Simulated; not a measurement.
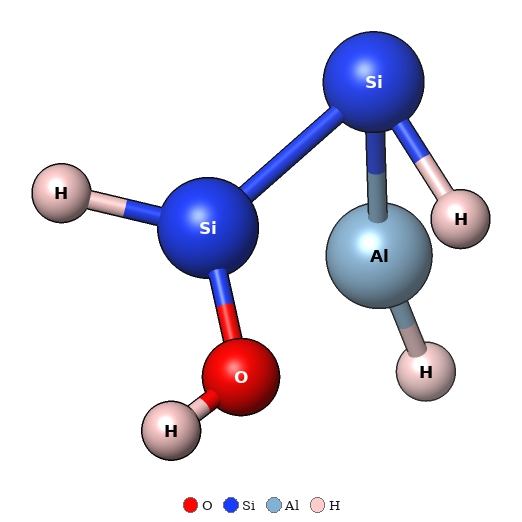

The picture shows the input geometry.

Input file:

```yaml
crystal:
  periodic: [false, false, false]
  atoms:
    - {symbol: O, position_ang: [-0.320551, -0.849303, 1.383398]}
    - {symbol: Si, position_ang: [0.687237, -0.326096, -1.908806]}
    - {symbol: Si, position_ang: [0.895793, -0.355514, 0.383052]}
    - {symbol: Al, position_ang: [-0.704220, 1.395217, -1.170700]}
    - {symbol: H, position_ang: [-1.932030, 2.368537, -0.939651]}
    - {symbol: H, position_ang: [2.179091, -0.108974, 1.126376]}
    - {symbol: H, position_ang: [-0.863865, -0.555040, -1.468530]}
    - {symbol: H, position_ang: [-0.165147, -1.013130, 2.336386]}
basis:
  gaussian: {orbitals: def2-TZVP}
total_charge: 1
hamiltonian: {xc: pbe0, dispersion: d4}
relax: {f_tol: 0.005, max_steps: 200}
```

It was started with:

```sh
dft run in.yaml --threads 2 --pin off --events-out ev --progress --plain --max-ram 4352MiB
```

Output (its end):

```
mean field -24446.62937091 eV, -898.3970588604 hartree, gradient 4.8e-5 eV, S^2 0.000000; 1 other end points of the search recorded, 0 dependent functions left out
the calculation of the forces begins
reference -24446.62940563 eV, -898.3970601364 hartree; 26, 26 occupied and 140, 140 virtual orbitals, 1142 factors
Total energy: -24446.79957206 eV, -898.4033136374 hartree
Atom 0 at    -0.263244    -0.924355     1.419142 Å, force    -0.002597    -0.001334    -0.001275 eV/Å
Atom 1 at     0.650485    -0.320592    -1.849071 Å, force    -0.003813    -0.000988     0.000880 eV/Å
Atom 2 at     0.855802    -0.355907     0.414364 Å, force     0.002263     0.001084     0.001817 eV/Å
Atom 3 at    -0.709505     1.425043    -1.198171 Å, force     0.001066    -0.000296    -0.001437 eV/Å
Atom 4 at    -1.901957     2.430264    -1.049004 Å, force    -0.000051    -0.000367     0.000117 eV/Å
Atom 5 at     2.130412    -0.058394     1.113286 Å, force    -0.001563    -0.000006     0.001076 eV/Å
Atom 6 at    -0.889758    -0.539518    -1.460756 Å, force     0.002040     0.001345     0.001341 eV/Å
Atom 7 at    -0.095927    -1.100843     2.351735 Å, force     0.002655     0.000562    -0.002518 eV/Å
Dipole moment:     0.046831     0.324800     0.148552 e Å
```

Cost: the PBE0-D4/def2-TZVP run behind this (8 atoms in its input) took 45 s on 2 threads of Arm Neoverse V2. The host was shared with other jobs. The program was a development build.
